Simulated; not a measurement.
# MgSb2: a trial structure relaxed

Aim: relax MgSb2 from this start, cadmium chloride type (R-3m, No. 166), and see where it ends.

Program: an electronic-structure code. Level of theory: DFT PBE, scalar-relativistic, plane waves, PAW. These are calculated values, not measurements.

## Step 1: The system as given

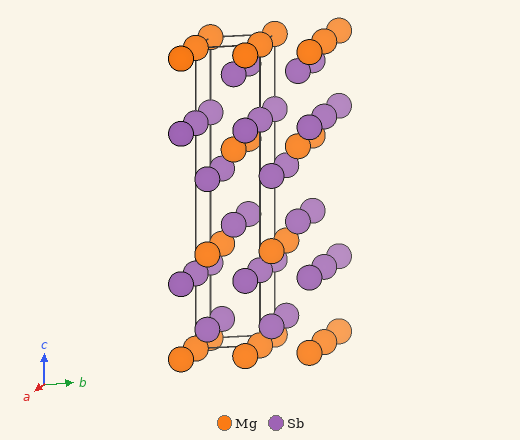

Start, viewed slightly off an axis; magnesium orange, antimony purple. 2×2×1 cells are drawn. Atoms on the faces are drawn again on the opposite ones. The cell drawn here is the conventional one.

As a file:

```
CELL_PARAMETERS angstrom
1.99619 1.15250 6.02899
-1.99619 1.15250 6.02899
0.00000 -2.30500 6.02899
ATOMIC_POSITIONS crystal
Mg 0.00000 0.00000 0.00000
Sb 0.75000 0.75000 0.75000
Sb 0.25000 0.25000 0.25000
```

## Step 2: Probe: one point at the start

The input, input.yaml:

```yaml
crystal:
  lattice:
    - [1.9961863667, 1.1524987362, 6.0289934775]
    - [-1.9961863667, 1.1524987362, 6.0289934775]
    - [0.0, -2.3049974723, 6.0289934775]
  atoms:
    - { symbol: Mg, position: [0.0, 0.0, 0.0] }
    - { symbol: Sb, position: [0.75, 0.75, 0.75] }
    - { symbol: Sb, position: [0.25, 0.25, 0.25] }
basis:
  ecutwfc: 420
kpoints:
  mp_grid: { grid: [6, 6, 6] }
hamiltonian:
  xc: pbe
scf:
  occupations: { method: gaussian, width: 0.1 }
  lower_state_search: "off"
output:
  forces: true
  stress: true
  eigenvalues: true
```

Run with:

```console
$ dft run input.yaml --threads 1 --pin off --max-ram 2560MiB --backend cpu --events-out ev --progress --plain --runs-dir out
```

Log, cut to the lines that bear on the results:

```text
[...]
SCF converged after 6 iterations
Free energy (F): -14891.594052 eV
[...]
E sigma→0 (E₀):  -14891.587331 eV
Entropy (-TS):   -0.013442 eV (-4.481 meV/atom)
Fermi energy:    8.148253 eV
[...]
--- Forces (eV/Å), atoms counted from 1 ---
  atom   1  Mg    -0.00000000    -0.00000000     0.00000000
  atom   2  Sb     0.00000000     0.00000000     1.38626858
  atom   3  Sb     0.00000000    -0.00000000    -1.38626858
[...]
--- Stress (GPa, compression-positive) ---
        6.185408       0.000000       0.000000
        0.000000       6.185408      -0.000000
        0.000000      -0.000000       1.537039
  P = ⅓ Tr σ = 4.6360 GPa (46.360 kbar)
--- Band table (eV; the first three rows and the last of 32) ---
  k-point 0: bands = ["-67.2745", "-34.0303", "-34.0303", "-34.0292", "-20.6325", "-20.6325", "-20.6281", "-20.6268", "-20.6239", "-20.6239", "-20.5951", "-20.5951", "-20.5876", "-20.5876", "-2.8603", "-0.3689", "3.8558", "8.8331", "8.8331", "9.8711", "9.8711", "10.9244", "12.5717", "13.9447"]
[...]
```

Run time: 5.8 s. Hardware: 1 thread of AMD EPYC 7R43 (Zen 3), shared host; peak memory 0.41 GiB.

From the probe: pressure 4.6 GPa, largest force 1.39 eV/Å, gap on this mesh none (metal). Stress or forces are large, so a loose relaxation on a coarse mesh comes first.

## Step 3: A loose first relaxation

input.yaml, as its differences from that of step 2:

```diff
@@ -22 +22,6 @@
   eigenvalues: true
+relax:
+  adjacent_minimum: "off"
+  f_tol: 0.04
+  max_steps: 70
+  cell: { stress_tol: 0.4 }
```

Run with:

```console
$ dft run input.yaml --threads 1 --pin off --max-ram 2560MiB --backend cpu --events-out ev --progress --plain --runs-dir out
```

Log:

```text
Warning: RAYON_NUM_THREADS=1 ignored (pool sized by the plan → 1); use --threads N
basis.fft_grid_basis auto: the FFT boxes are laid along the combinations [[1, 0, -1], [0, 1, -1], [0, 0, 1]] of the cell's own vectors, 3.992, 3.992 and 6.455 Å long. The dense box has 27×27×45 points. Along the cell's own vectors, as sized, it would have 45×45×45, 2.78 times as many. Of the 12 symmetry operations that the crystal satisfies within crystal.symmetry.tolerance (time reversal apart; of a slab, those that keep its plane) the dense box along the cell's own vectors carries 12, and the one as laid loses 8 of those. basis.fft_grid_basis: typed keeps the cell's own vectors: state it where this run's energies or levels are differenced outside the engine with another run's, or held beside a run that keeps those vectors.
Engine: dft, x86_64-unknown-linux-gnu
Pseudopotentials: kind: paw
Pseudopotential: Mg, paw, valence charge 10, recommended cutoff 420 eV (normal), Mg.paw
Pseudopotential: Sb, paw, valence charge 15, recommended cutoff 420 eV (normal), Sb.paw
Functional definition: PBE
  parameter kappa = 0.804
  parameter beta = 0.06672455060314922
  exchange = pbe_x(kappa = kappa, mu = beta*pi^2/3)
  correlation = pbe_c(beta = beta)
Crystal: 3 atoms, lattice volume = 83.222 Å³
Basis set: ecut = 420 eV, 1659 PW (Γ), FFT grids on a1−a3, a2−a3, a3, exchange–correlation on 54×54×90 points (8 copies of the dense FFT grid, shifted against one another)
Bands: 24, of which v1, the nominal top of the filled ones, is band 20 counted from 1 (19 counted from 0)
Symmetry: 12 space group operations
Space group: R-3m (ITA 166), of the structure as read, at distance tolerance 4.4e-5 Å
k-points: 32 of 216
Non-local potential: Mg, projectors of the file, l = 0: 3, l = 1: 2, l = 2: 1
Non-local potential: Sb, projectors of the file, l = 0: 2, l = 1: 2, l = 2: 2, l = 3: 2
PAW form: soft (Blöchl's): semilocal exchange-correlation on the pseudo side does not see the compensation charge
PAW one-centre angular grid: Mg, 110 points (default); XC on 64 Gauss nodes
PAW one-centre angular grid: Sb, 590 points (default); XC on 64 Gauss nodes
Initial density: superposition of atomic densities (neutral atoms: chi_scale 0, normalization atom), corrected by the library's trained network
Initial wavefunctions: pseudopotential atomic-orbital guess
Functional: x = pbe(κ = 0.804, μ = 0.2195149727645171), c = pbe(β = 0.06672455060314922)
SCF iter   1: F=—  HF=-14891.596695 eV  |F-HF|=—  |Δ(HF+E_count)|=         —  Δρ=1.13e-3  dr2=8.02e-4  ethr=1.77e-3  ⟨swp⟩=6.8  Hψ=3565  notcnv=0
preconditioner: auto → Kerker (q_TF=auto, 2.415 Å⁻¹)  [metal: Δε(μ)=0.043 eV  Ē_g=7.301 eV  σ=0.100 eV  W_gap=0.24  n_scr=22 (ndim 8)  ℏωp=14.1 eV  f_vac=0.007  D(μ)=2.69/eV (n_scr^D=22)]
SCF iter   2: F=—  HF=-14891.594022 eV  |F-HF|=—  |Δ(HF+E_count)|=   2.67e-3  Δρ=6.41e-4  dr2=6.60e-4  ethr=2.01e-6  ⟨swp⟩=3.1  Hψ=2032  notcnv=0
SCF iter   3: F=—  HF=-14891.594052 eV  |F-HF|=—  |Δ(HF+E_count)|=   3.05e-5  Δρ=4.22e-4  dr2=3.54e-4  ethr=1.65e-6  ⟨swp⟩=1.0  Hψ=760  notcnv=0
SCF iter   4: F=—  HF=-14891.594047 eV  |F-HF|=—  |Δ(HF+E_count)|=   5.46e-6  Δρ=1.06e-4  dr2=6.78e-6  ethr=8.86e-7  ⟨swp⟩=2.0  Hψ=941  notcnv=0
SCF iter   5: F=—  HF=-14891.594052 eV  |F-HF|=—  |Δ(HF+E_count)|=   5.71e-6  Δρ=3.97e-5  dr2=1.29e-6  ethr=1.70e-8  ⟨swp⟩=2.0  Hψ=1327  notcnv=0
SCF iter   6: F=-14891.594052 eV  HF=-14891.594052 eV  |F-HF|=1.47e-8  |Δ(HF+E_count)|=   1.14e-7  Δρ=7.64e-6  dr2=4.48e-8  ethr=2.50e-10  ⟨swp⟩=5.0  Hψ=3902  notcnv=0
SCF 1 converged in 6 iterations: F = -14891.594052 eV  dr2 = 4.48e-8
relax step   1: F+E_penalty+E_count = -14891.59405226 eV  Δ(F+E_penalty+E_count) = +0.000e0 eV  max|allowed force component| = 1.386e0 eV/Å  Δτ_max = 0.0000 Å  P = +4.636 GPa  Ω = 83.222 Å³  (6 SCF iters, dr2 threshold 1.00e-7 eV, accepted)
Crystal: 3 atoms, lattice volume = 85.023 Å³
Basis set: ecut = 420 eV, 1669 PW (Γ), FFT grids on a1−a3, a2−a3, a3, exchange–correlation on 54×54×90 points (8 copies of the dense FFT grid, shifted against one another)
Initial density: handed on by an earlier stage of this run
Initial wavefunctions: those handed on with the density
iter 1 solved again at ethr=1.01e-4 eV; its pass at ethr=3.10e-3 eV (dr2=4.02e-2 eV) is discarded
SCF iter   1: F=—  HF=-14892.132243 eV  |F-HF|=—  |Δ(HF+E_count)|=         —  Δρ=6.03e-3  dr2=3.98e-2  ethr=1.01e-4  ⟨swp⟩=1.3  Hψ=4825  notcnv=0
preconditioner: auto → Kerker (q_TF=auto, 2.406 Å⁻¹)  [metal: Δε(μ)=0.050 eV  Ē_g=7.162 eV  σ=0.100 eV  W_gap=0.27  n_scr=22 (ndim 8)  ℏωp=14.0 eV  f_vac=0.000  D(μ)=2.36/eV (n_scr^D=16)]
SCF iter   2: F=—  HF=-14892.127801 eV  |F-HF|=—  |Δ(HF+E_count)|=   4.44e-3  Δρ=3.80e-3  dr2=2.13e-2  ethr=9.95e-5  ⟨swp⟩=1.0  Hψ=768  notcnv=0
SCF iter   3: F=—  HF=-14892.124097 eV  |F-HF|=—  |Δ(HF+E_count)|=   3.70e-3  Δρ=6.35e-4  dr2=1.28e-3  ethr=5.32e-5  ⟨swp⟩=2.1  Hψ=1005  notcnv=0
SCF iter   4: F=—  HF=-14892.123798 eV  |F-HF|=—  |Δ(HF+E_count)|=   2.98e-4  Δρ=2.40e-4  dr2=1.01e-4  ethr=3.19e-6  ⟨swp⟩=2.0  Hψ=951  notcnv=0
SCF iter   5: F=—  HF=-14892.123796 eV  |F-HF|=—  |Δ(HF+E_count)|=   2.03e-6  Δρ=7.43e-5  dr2=7.90e-6  ethr=2.51e-7  ⟨swp⟩=2.1  Hψ=1385  notcnv=0
SCF iter   6: F=—  HF=-14892.123798 eV  |F-HF|=—  |Δ(HF+E_count)|=   1.78e-6  Δρ=2.38e-5  dr2=8.72e-7  ethr=1.98e-8  ⟨swp⟩=2.0  Hψ=967  notcnv=0
SCF iter   7: F=-14892.123799 eV  HF=-14892.123798 eV  |F-HF|=3.83e-8  |Δ(HF+E_count)|=   4.52e-7  Δρ=9.00e-6  dr2=1.19e-7  ethr=7.50e-10  ⟨swp⟩=6.9  Hψ=3748  notcnv=0
SCF 2 converged in 7 iterations: F = -14892.123799 eV  dr2 = 1.19e-7
relax step   2: F+E_penalty+E_count = -14892.12379851 eV  Δ(F+E_penalty+E_count) = -5.297e-1 eV  max|allowed force component| = 1.104e0 eV/Å  Δτ_max = 0.1948 Å  P = -0.057 GPa  Ω = 85.023 Å³  energy of the carried Pulay correction = -2.628e-4 eV  (7 SCF iters, dr2 threshold 3.00e-7 eV, accepted)
Crystal: 3 atoms, lattice volume = 82.915 Å³
Basis set: ecut = 420 eV, 1633 PW (Γ), FFT grids on a1−a3, a2−a3, a3, exchange–correlation on 54×54×90 points (8 copies of the dense FFT grid, shifted against one another)
iter 1 solved again at ethr=9.02e-5 eV; its pass at ethr=3.10e-3 eV (dr2=3.61e-2 eV) is discarded
SCF iter   1: F=—  HF=-14892.544196 eV  |F-HF|=—  |Δ(HF+E_count)|=         —  Δρ=6.70e-3  dr2=3.53e-2  ethr=9.02e-5  ⟨swp⟩=1.3  Hψ=4700  notcnv=0
preconditioner: auto → Resta (q_TF=auto, 2.416 Å⁻¹)  ε∞=4.7  [insulator: Δε(μ)=0.102 eV  Ē_g=7.317 eV  σ=0.100 eV  W_gap=0.51  n_scr=22 (ndim 8)  ℏωp=14.1 eV  f_vac=0.000  D(μ)=2.33/eV (n_scr^D=16)  ε∞_Penn≈4.7]
SCF iter   2: F=—  HF=-14892.539939 eV  |F-HF|=—  |Δ(HF+E_count)|=   4.26e-3  Δρ=3.91e-3  dr2=1.24e-2  ethr=8.83e-5  ⟨swp⟩=1.0  Hψ=769  notcnv=0
SCF iter   3: F=—  HF=-14892.538583 eV  |F-HF|=—  |Δ(HF+E_count)|=   1.36e-3  Δρ=3.04e-4  dr2=5.87e-5  ethr=3.09e-5  ⟨swp⟩=2.0  Hψ=976  notcnv=0
SCF iter   4: F=—  HF=-14892.538642 eV  |F-HF|=—  |Δ(HF+E_count)|=   5.88e-5  Δρ=1.15e-4  dr2=9.78e-6  ethr=1.47e-7  ⟨swp⟩=2.1  Hψ=1269  notcnv=0
SCF iter   5: F=—  HF=-14892.538648 eV  |F-HF|=—  |Δ(HF+E_count)|=   5.61e-6  Δρ=3.18e-5  dr2=1.08e-6  ethr=2.44e-8  ⟨swp⟩=2.0  Hψ=1267  notcnv=0
SCF iter   6: F=-14892.538648 eV  HF=-14892.538648 eV  |F-HF|=4.99e-8  |Δ(HF+E_count)|=   6.23e-8  Δρ=8.27e-6  dr2=9.02e-8  ethr=7.50e-10  ⟨swp⟩=7.0  Hψ=3694  notcnv=0
SCF 3 converged in 6 iterations: F = -14892.538648 eV  dr2 = 9.02e-8
relax step   3: F+E_penalty+E_count = -14892.53864772 eV  Δ(F+E_penalty+E_count) = -4.148e-1 eV  max|allowed force component| = 8.685e-1 eV/Å  Δτ_max = 0.1950 Å  P = -0.162 GPa  Ω = 82.915 Å³  energy of the carried Pulay correction = +4.529e-5 eV  (6 SCF iters, dr2 threshold 3.00e-7 eV, accepted)
[... 12 lines left out ...]
relax step   4: F+E_penalty+E_count = -14892.58396174 eV  Δ(F+E_penalty+E_count) = -4.531e-2 eV  max|allowed force component| = 9.678e-1 eV/Å  Δτ_max = 0.1967 Å  P = +3.272 GPa  Ω = 81.312 Å³  energy of the carried Pulay correction = +2.850e-4 eV  (7 SCF iters, dr2 threshold 3.00e-7 eV, accepted)
[... 11 lines left out ...]
relax step   5: F+E_penalty+E_count = -14892.65770075 eV  Δ(F+E_penalty+E_count) = -7.374e-2 eV  max|allowed force component| = 3.304e-1 eV/Å  Δτ_max = 0.1026 Å  P = +0.298 GPa  Ω = 83.285 Å³  energy of the carried Pulay correction = -9.371e-6 eV  (6 SCF iters, dr2 threshold 3.00e-7 eV, accepted)
[... 11 lines left out ...]
relax step   6: F+E_penalty+E_count = -14892.67150066 eV  Δ(F+E_penalty+E_count) = -1.380e-2 eV  max|allowed force component| = 6.414e-2 eV/Å  Δτ_max = 0.0211 Å  P = +0.481 GPa  Ω = 83.628 Å³  energy of the carried Pulay correction = -5.975e-5 eV  (6 SCF iters, dr2 threshold 3.00e-7 eV, accepted)
[... 9 lines left out ...]
relax step   7: F+E_penalty+E_count = -14892.67414848 eV  Δ(F+E_penalty+E_count) = -2.648e-3 eV  max|allowed force component| = 1.387e-3 eV/Å  Δτ_max = 0.0071 Å  P = +0.161 GPa  Ω = 84.445 Å³  energy of the carried Pulay correction = -1.791e-4 eV  (5 SCF iters, dr2 threshold 3.00e-7 eV, accepted)
Basis set: ecut = 420 eV, 1633 PW (Γ), FFT grids on a1−a3, a2−a3, a3, exchange–correlation on 60×60×90 points (8 copies of the dense FFT grid, shifted against one another)
Initial wavefunctions: pseudopotential atomic-orbital guess (no wavefunctions were taken with the density)
iter 1 solved again at ethr=3.25e-7 eV; its pass at ethr=3.10e-3 eV (dr2=1.30e-4 eV) is discarded
SCF iter   1: F=—  HF=-14892.674272 eV  |F-HF|=—  |Δ(HF+E_count)|=         —  Δρ=5.13e-5  dr2=1.95e-7  ethr=3.25e-7  ⟨swp⟩=3.0  Hψ=5761  notcnv=0
preconditioner: auto → Kerker (q_TF=auto, 2.409 Å⁻¹)  [metal: Δε(μ)=0.065 eV  Ē_g=7.338 eV  σ=0.100 eV  W_gap=0.35  n_scr=22 (ndim 8)  ℏωp=14.0 eV  f_vac=0.000  D(μ)=2.67/eV (n_scr^D=22)]
SCF iter   2: F=—  HF=-14892.674280 eV  |F-HF|=—  |Δ(HF+E_count)|=   8.32e-6  Δρ=2.70e-5  dr2=6.10e-8  ethr=4.87e-10  ⟨swp⟩=2.2  Hψ=1406  notcnv=0
SCF iter   3: F=—  HF=-14892.674283 eV  |F-HF|=—  |Δ(HF+E_count)|=   2.49e-6  Δρ=1.47e-6  dr2=3.05e-9  ethr=1.53e-10  ⟨swp⟩=2.5  Hψ=1294  notcnv=0
SCF iter   4: F=-14892.674283 eV  HF=-14892.674283 eV  |F-HF|=2.42e-10  |Δ(HF+E_count)|=   1.39e-9  Δρ=7.08e-7  dr2=8.43e-10  ethr=4.80e-12  ⟨swp⟩=6.3  Hψ=3339  notcnv=0
SCF 8 converged in 4 iterations: F = -14892.674283 eV  dr2 = 8.43e-10
relax step   8: F+E_penalty+E_count = -14892.67428254 eV  Δ(F+E_penalty+E_count) = -1.341e-4 eV  max|allowed force component| = 1.336e-3 eV/Å  Δτ_max = 0.0000 Å  P = +0.158 GPa  Ω = 84.445 Å³  stress off target by 2.58e-1 GPa  SCF on the basis re-selected at this cell (its energy is not comparable with the rows above)  (4 SCF iters)
basis re-selected at this cell: Δ(F+E_penalty+E_count) = -1.341e-4 eV, ΔP = -0.003 GPa vs the last step (what re-selecting the basis moved, of the pressure what is left beyond the Pulay correction that the steps carried, after the strain that the cell walked since its last selection, with what the two solves' SCF thresholds leave and, on support functions, any second-order correction that the steps lacked; it is no measure of the basis error at this ecutwfc). The dense FFT grid was sized anew with the basis: this SCF ran on 30×30×45 points, the steps before it on 27×27×45, so part of this shift can come from that change (see relax.cell in the input reference). This SCF's stress stands 2.58e-1 GPa from its target on what of the cell is left free (relax.cell.stress_tol is 4.00e-1 GPa) and its largest allowed force component is 1.34e-3 eV/Å (relax.f_tol is 4.00e-2 eV/Å): within both
SCF converged after 4 iterations
Free energy (F): -14892.674283 eV
Harris-Foulkes:  -14892.674283 eV  (|F-HF|=2.42e-10)
Internal energy: -14892.660923 eV  (E = F + TS)
E sigma→0 (E₀):  -14892.667603 eV
Entropy (-TS):   -0.013360 eV (-4.453 meV/atom)
Fermi energy:    8.549100 eV
--- Per-component energies (eV) ---
  E_band       = -708.249728
  E_kinetic    = 488.513189
  E_local      = -4879.305003  (includes V_loc(G=0)·N_el)
  E_nonlocal   = 820.470652
  E_hartree    = 2054.791159
  E_xc         = -305.011080
  E_vxc        = -228.819579  (∫ρ·V_xc dr)
  E_paw        = -9443.997824  (= ΣΔE_a)
  E_vpaw       = -1018.691925  (= ΣTr[D̂ρ^β])
  E_aug_tail   = -0.000005  (compensation charges beyond the density's cutoff)
  E_ewald      = -3628.122011
  E_smearing   = -0.013360  (= −TS)
  E_closure    = 0.000000  (closes the sum)
  Σ components = -14892.674283   (vs F -14892.674283, Δ=0.00e0)
--- Forces (eV/Å), atoms counted from 1 ---
  atom   1  Mg     0.00000000     0.00000000     0.00000000
  atom   2  Sb    -0.00000000    -0.00000000    -0.00133559
  atom   3  Sb    -0.00000000     0.00000000     0.00133559
  max |Σ_I F_I| component: 1.39e-17 eV/Å
--- Stress (GPa, compression-positive) ---
        0.257790      -0.000000       0.000000
       -0.000000       0.257790      -0.000000
        0.000000      -0.000000      -0.041388
  P = ⅓ Tr σ = 0.1581 GPa (1.581 kbar)
--- Band table (eV; the first three rows and the last of 32) ---
  k-point 0: bands = ["-67.8021", "-34.5582", "-34.5576", "-34.5576", "-20.5831", "-20.5831", "-20.5444", "-20.5337", "-20.5337", "-20.4839", "-20.4784", "-20.4784", "-20.4320", "-20.4320", "-3.2352", "0.7629", "3.9901", "8.0340", "8.0340", "9.6797", "10.3097", "10.3097", "12.8485", "13.3714"]
  k-point 1: bands = ["-67.8021", "-34.5582", "-34.5579", "-34.5577", "-20.5822", "-20.5756", "-20.5415", "-20.5322", "-20.5286", "-20.4863", "-20.4806", "-20.4788", "-20.4413", "-20.4324", "-2.9423", "0.7806", "4.3668", "6.2162", "7.5923", "8.7467", "9.9856", "10.3812", "12.2520", "13.3183"]
  k-point 2: bands = ["-67.8021", "-34.5583", "-34.5581", "-34.5578", "-20.5805", "-20.5560", "-20.5414", "-20.5196", "-20.5156", "-20.4952", "-20.4877", "-20.4800", "-20.4637", "-20.4331", "-2.1170", "0.5181", "4.5393", "5.5261", "6.7157", "6.9583", "8.9951", "9.3693", "11.4707", "13.0300"]
  k-point 31: bands = ["-67.8021", "-34.5582", "-34.5576", "-34.5576", "-20.5822", "-20.5822", "-20.5451", "-20.5336", "-20.5336", "-20.4831", "-20.4785", "-20.4785", "-20.4329", "-20.4329", "-2.9613", "-0.3898", "7.1367", "7.6652", "8.1109", "8.1109", "9.9390", "9.9390", "12.0645", "13.4592"]
--- Relaxed structure (7 steps of the walk, 7 accepted, 1 SCFs on fresh bases) ---
  F+E_penalty+E_count = -14892.67428254 eV   max|allowed force component| = 1.336e-3 eV/Å   (the final SCF, on the basis selected at the relaxed cell)
  cell:  # Å, volume = 84.4451 Å³
    - [2.0570179656924674, 1.1876198762363688, 5.761128494147877]
    - [-2.0570179656924674, 1.1876198762363688, 5.761128494147877]
    - [-6.648850592043024e-34, -2.375239752424958, 5.761128494157725]
  atoms:
    - { symbol: Mg, position: [-5.115203487437125e-19, -5.115203487437125e-19, -5.115203487420318e-19] }
    - { symbol: Sb, position: [0.778313874406515, 0.778313874406515, 0.7783138744065152] }
    - { symbol: Sb, position: [0.2216861255934849, 0.2216861255934849, 0.22168612559348497] }
```

Run time: 49 s. Hardware: 1 thread of AMD EPYC 7R43 (Zen 3), shared host; peak memory 0.42 GiB.

Relaxation path:

| step | E - E(step 1) (eV/cell) | largest force component (eV/Å) | pressure (GPa) | volume (Å³) |
| --- | --- | --- | --- | --- |
| 1 | 0.0000 | 1.3863 | 4.64 | 83.22 |
| 2 | -0.5297 | 1.1042 | -0.06 | 85.02 |
| 3 | -0.9446 | 0.8685 | -0.16 | 82.92 |
| 4 | -0.9899 | 0.9678 | 3.27 | 81.31 |
| 5 | -1.0636 | 0.3304 | 0.30 | 83.29 |
| 6 | -1.0774 | 0.0641 | 0.48 | 83.63 |
| 7 | -1.0801 | 0.0014 | 0.16 | 84.45 |
| 8 | -1.0802 | 0.0013 | 0.16 | 84.45 |

Step 1 is the start. Step 8 repeats the geometry before it on a plane-wave basis chosen anew for that cell, so its energy need not be comparable with the rows above.

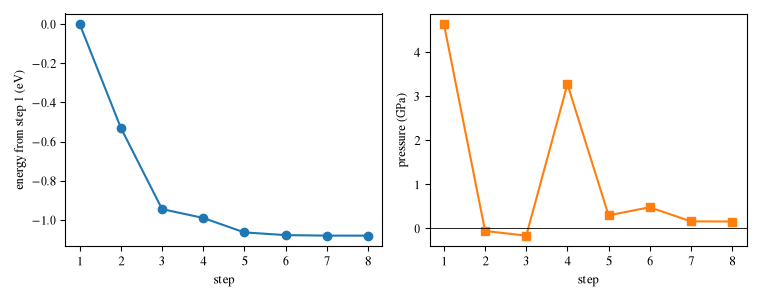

Energy and pressure along the relaxation.

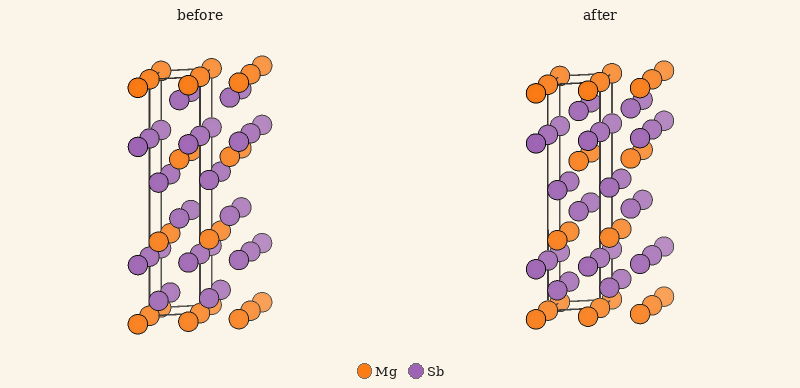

The structure before (left) and after (right) the relaxation, drawn at the same scale.

Lengths and angles in the start's conventional setting:

|  | before | after | change |
| --- | --- | --- | --- |
| a (Å) | 3.992 | 4.114 | +3.0 % |
| b (Å) | 3.992 | 4.114 | +3.0 % |
| c (Å) | 18.087 | 17.283 | -4.4 % |
| volume (Å³/atom) | 27.74 | 28.15 | +1.5 % |
| shortest distance (Å) | 2.754 | 3.043 | +10.5 % |
| space group (0.01 Å) | R-3m | R-3m | same |

The run keeps the 12 symmetry operations of the start, so it could not have lowered the symmetry.

(Part 1 of 2 ends here.)
